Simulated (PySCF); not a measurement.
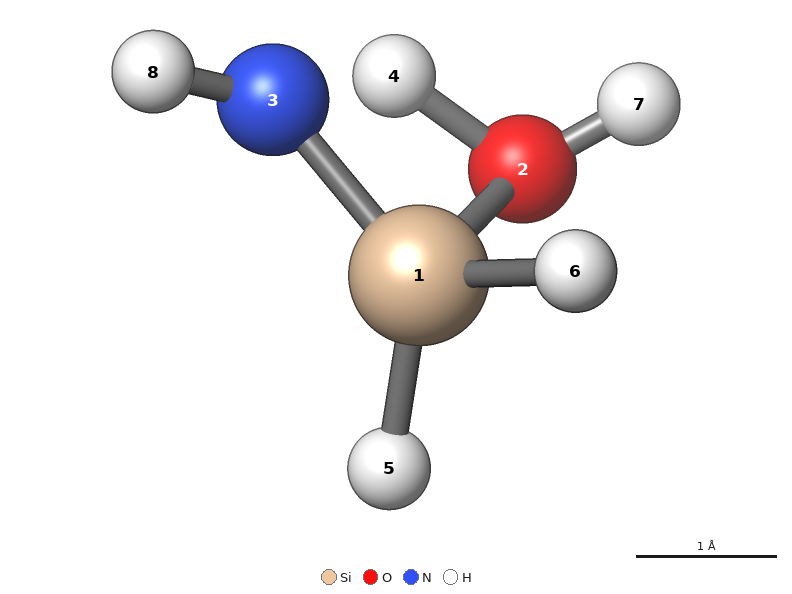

Simulated data, not a measurement (program: PySCF).

Numbered structure. Geometry: start.

Give these bond angles: O2–Si1–N3, O2–Si1–H5, O2–Si1–H6, N3–Si1–H5, N3–Si1–H6, H5–Si1–H6, Si1–O2–H4, Si1–O2–H7, H4–O2–H7, Si1–N3–H8.

```json
{"angle": "O2–Si1–N3", "degrees": "80.6"}
{"angle": "O2–Si1–H5", "degrees": "101.9"}
{"angle": "O2–Si1–H6", "degrees": "103.0"}
{"angle": "N3–Si1–H5", "degrees": "126.4"}
{"angle": "N3–Si1–H6", "degrees": "123.4"}
{"angle": "H5–Si1–H6", "degrees": "108.3"}
{"angle": "Si1–O2–H4", "degrees": "75.5"}
{"angle": "Si1–O2–H7", "degrees": "116.8"}
{"angle": "H4–O2–H7", "degrees": "112.9"}
{"angle": "Si1–N3–H8", "degrees": "129.2"}
```

Timing: the PBE0-D4/def2-SVP run behind this (8 atoms in its input) took 34 s (wall time) on 4 threads of Intel Xeon at 2.6 GHz. The host was shared with other jobs, which can slow a run.
